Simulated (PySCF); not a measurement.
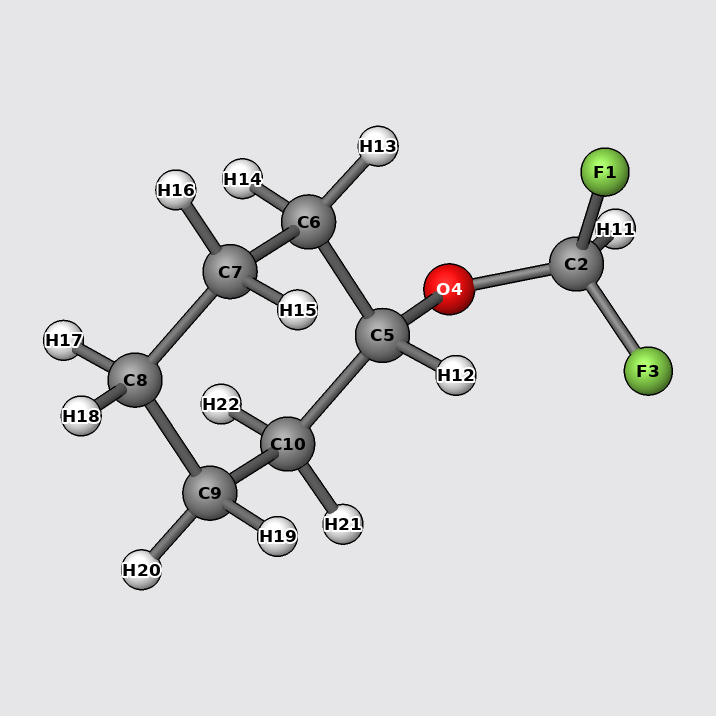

The questions are on ESP-fitted charges. The geometry was computed by an optimisation with GFN2-xTB. No frequency run is at hand to confirm it as a minimum. Level of theory: PBE0/pcSseg-1, gas phase (PySCF 2.14.0).

> Which atom carries the highest charge (most positive or least negative)?

C5 (0.47 e).

> And the lowest?

O4 (−0.50 e).

Give the ESP-fitted charges atom by atom.

```
atom  value (e)
  F1      −0.24
  C2       0.46
  F3      −0.24
  O4      −0.50
  C5       0.47
  C6      −0.25
  C7      −0.02
  C8      −0.04
  C9      −0.03
 C10      −0.27
 H11       0.12
 H12       0.04
 H13       0.08
 H14       0.09
 H15       0.02
 H16       0.03
 H17       0.03
 H18       0.01
 H19       0.02
 H20       0.04
 H21       0.08
 H22       0.10
```

The PBE0/pcSseg-1 NMR shielding run behind this (22 atoms in its input) needed 50 s on one thread (processor not recorded).
